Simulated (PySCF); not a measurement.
**C$_{5}$H$_{9}$BF$_{2}$O (SMILES FB(F)OCCC1CC1): density, localisation and related maps**

```xyz
18

F     3.3908    0.3553   -2.1110
B     2.6100    0.0349   -1.0945
F     2.4956   -1.2682   -0.8531
O     2.0281    0.9826   -0.3944
C     1.1233    0.7661    0.6835
C    -0.3164    1.0068    0.2243
C    -0.7867   -0.0748   -0.7199
C    -1.3349   -1.3513   -0.1571
C    -2.2498   -0.3762   -0.8338
H     1.2317   -0.2537    1.0662
H     1.4033    1.4832    1.4604
H    -0.9568    1.0294    1.1073
H    -0.3663    1.9811   -0.2668
H    -0.1944   -0.1478   -1.6244
H    -1.1044   -2.2775   -0.6591
H    -1.3992   -1.4447    0.9168
H    -2.9306    0.1927   -0.2190
H    -2.6521   -0.6315   -1.8017
```

Geometry: GFN2-xTB.

These are results of PBE0/pcSseg-1, SCF density, gas phase, non-relativistic (PySCF), not measurements.

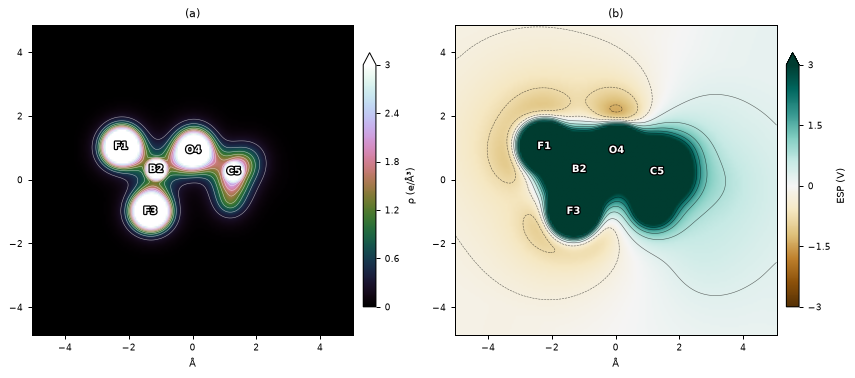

Figure 1. (a) electron density; (b) electrostatic potential on the plane of atoms B2, O4 and C5.

Question: What does the map show?

Answer:
- The plane passes through F, B, O and C nuclei.
- B–O (1.31 Å): ρ at the midpoint is about 2.4 e/Å³.
- B–F (1.32 Å): the density is about 2.2 e/Å³ at the midpoint.
- C–O (1.42 Å): the density is about 2 e/Å³ at the midpoint, with its minimum of 1.6 e/Å³ about 0.5 Å from C.
- In this plane, outside the dense part of the molecule, the potential is most negative (−1.4 V) near O4.

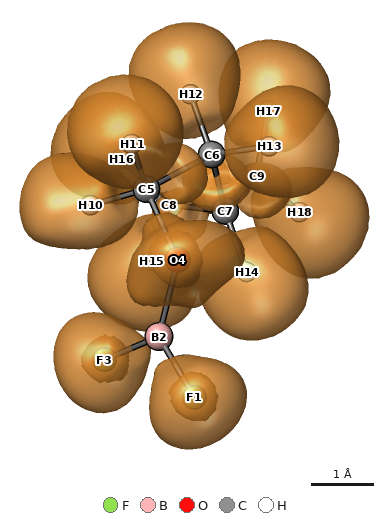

Figure 2. Isosurface of the ELF at 0.75 (orange), seen at an oblique angle. Core shells and regions of very low density are left out.

Question: What do the ELF domains correspond to?

Answer: The ELF exceeds this value in five regions between bonded C–C atoms (shared pairs), nine regions around hydrogen nuclei, two regions on F in which the atom's valence shell and bonds are merged and one region on O in which the atom's valence shell and bonds are merged. Along the contacts the grid gives the following. B–O (1.31 Å): the ELF peaks at about 0.90 between the atoms (a short, strongly polar bond). B–F (1.32 Å): the ELF peaks at about 0.85 between the atoms, as expected for a polar covalent bond.

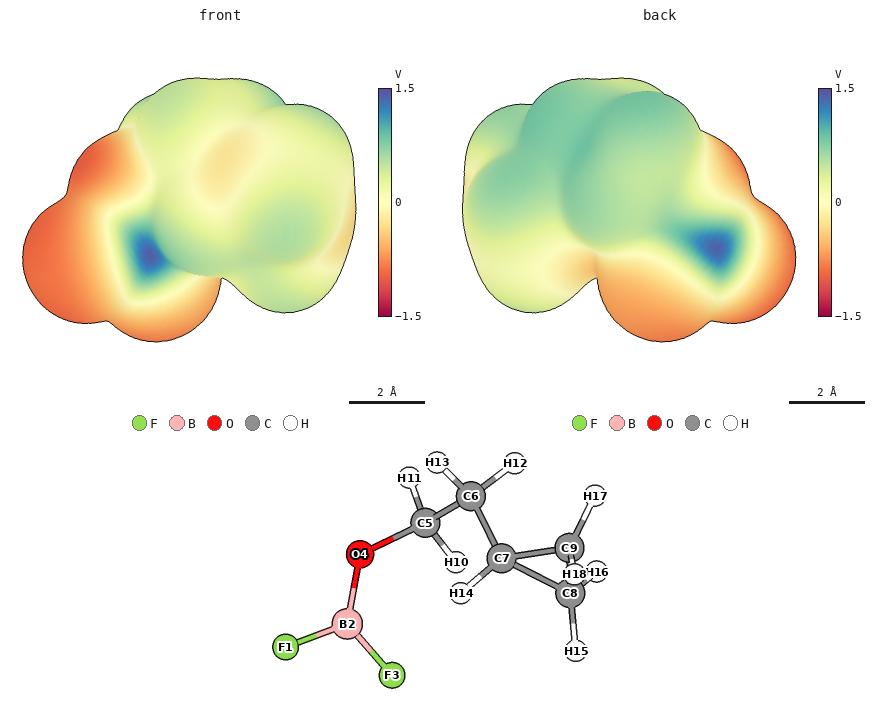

Figure 3. The molecular electrostatic potential painted on the density surface at 0.001 e/bohr³, seen from the front and from behind; the colour scale runs from red (negative) to blue (positive). The bare structure is drawn below in the same view.

Question: Describe the electrostatic potential map.

Answer: The most negative region (about −0.9 V) lies over F1 and O4, the most positive (about +1.3 V) over B2.

Question: What dipole moment does the calculation give?

Answer: Its dipole moment is 2.80 D.

Run time: the PBE0/pcSseg-1 NMR shielding run behind this (18 atoms in its input) took 43 s (wall time) on one thread of Arm Neoverse V1, with a peak memory of 0.86 GiB. The host was shared with other jobs.
